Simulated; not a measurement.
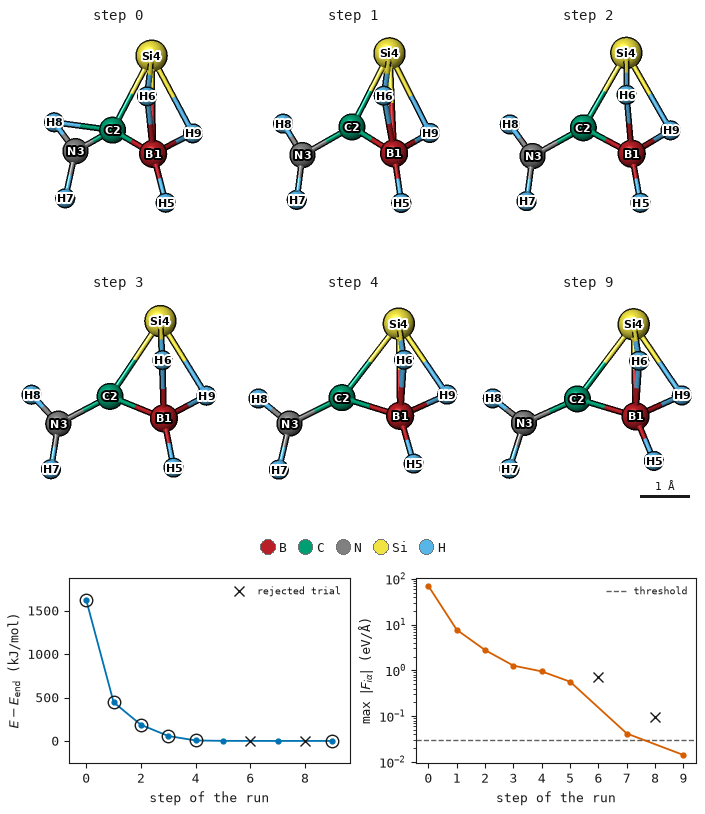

Frames of a relaxation of CH$_{5}$BNSi (charge +1), marked on the history of the run. A ball-and-stick model, seen at a tilt.



Theory: RKS PBE-D4/def2-SVP. Settings: force threshold 0.03 eV/Å; at most 250 steps.

What happens along the run?

Answer. H8 moves most after the best rigid fit: 0.74 Å. By element the largest moves are H 0.74 Å, N 0.51 Å, Si 0.30 Å, B 0.30 Å, C 0.12 Å. Among the contacts that change: B1–N3 1.890 → 2.666 Å, C2–H8 1.460 → 2.042 Å, N3–Si4 2.540 → 3.091 Å, C2–N3 0.921 → 1.289 Å. Bond angles that change, for instance: B1–C2–Si4 97.2° → 74.5°, H7–N3–H8 134.2° → 115.3°, C2–N3–H8 104.4° → 122.9°. Over 7 accepted moves (9 points after the start) the energy falls by 1622.0 kJ/mol. Largest force component: 69 eV/Å at the start, 0.014 eV/Å at the end. The line search rejected the trial steps at points 6, 8 of the run, counted from 0. From step 0 to 1: N3 moves most (0.20 Å), energy −1176.7 kJ/mol. From step 1 to 2: H8 moves most (0.20 Å), energy −259.9 kJ/mol. From step 2 to 3: H8 moves most (0.20 Å), energy −128.6 kJ/mol. From step 3 to 4: H8 moves most (0.19 Å), energy −51.3 kJ/mol. From step 4 to 9: H5 moves most (0.13 Å), energy −5.57 kJ/mol.

```tsv
step	E − E(0), kJ/mol	largest force component, eV/Å	note
0	0.00	69.3487	
1	-1176.72	7.6787	
2	-1436.62	2.7674	
3	-1565.19	1.2662	
4	-1616.47	0.9473	
5	-1621.11	0.5642	
6	-1619.82	0.7060	rejected
7	-1622.03	0.0417	
8	-1622.00	0.0945	rejected
9	-1622.04	0.0142
```

Timing: the run behind this (9 atoms in its input) took 14 s of wall time on 2 threads of Arm Neoverse V2. The command was `dft run in.yaml --threads 2 --pin off --events-out ev --progress --plain --max-ram 4352MiB`. The host was shared, and the program was a development build.
